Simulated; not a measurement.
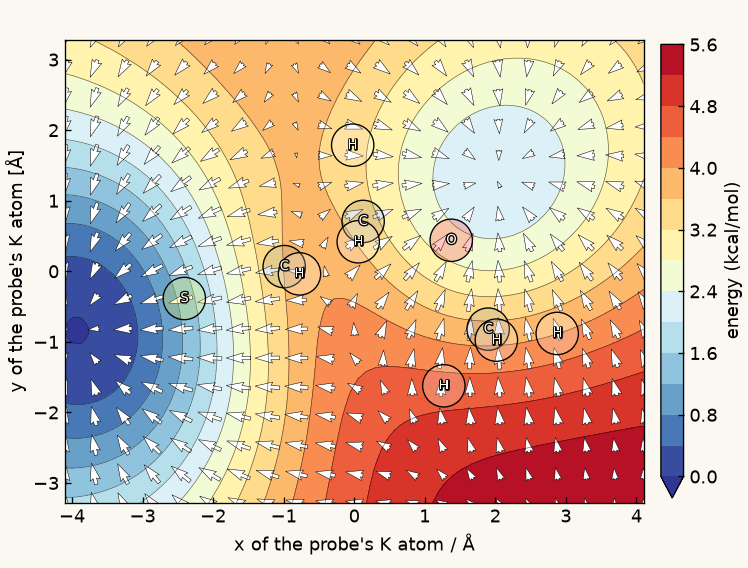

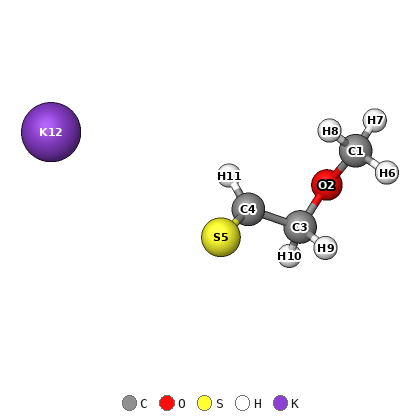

Energy landscape of C₃H₆OS (SMILES COCC=S) with the probe K+. The probe is moved over a plane parallel to the molecule's main plane, 4.59 Å above it. Coordinates scanned: (1) x of the probe's K atom; (2) y of the probe's K atom. Nothing is relaxed (molecule and probe rigid). The grid has 21 × 17 points. Energies: kcal/mol, counted from the lowest grid point. All numbers below come from RHF/def2-SVP.

The picture shows filled contours, arrows along the force (downhill), their lengths compressed, labelled circles for the molecule's atoms, projected on the plane. Between grid points the surface is interpolated. The second picture is the structure at the lowest point.

> Describe this landscape.

The lowest grid point is at x of the probe's K atom = −4.10 Å, y of the probe's K atom = −0.82 Å. It lies on the edge of the grid, but the force there points inwards, so the minimum lies inside the range. A higher local minimum lies near x of the probe's K atom = 2.05 Å, y of the probe's K atom = 1.23 Å (2.08 kcal/mol above the lowest at that grid point). The highest grid point, x of the probe's K atom = 3.69 Å, y of the probe's K atom = −3.28 Å, lies 5.51 kcal/mol above the lowest.

Time for the 357 points that were run: 40 min on 1 thread of Arm Neoverse N1, with other jobs on the host.
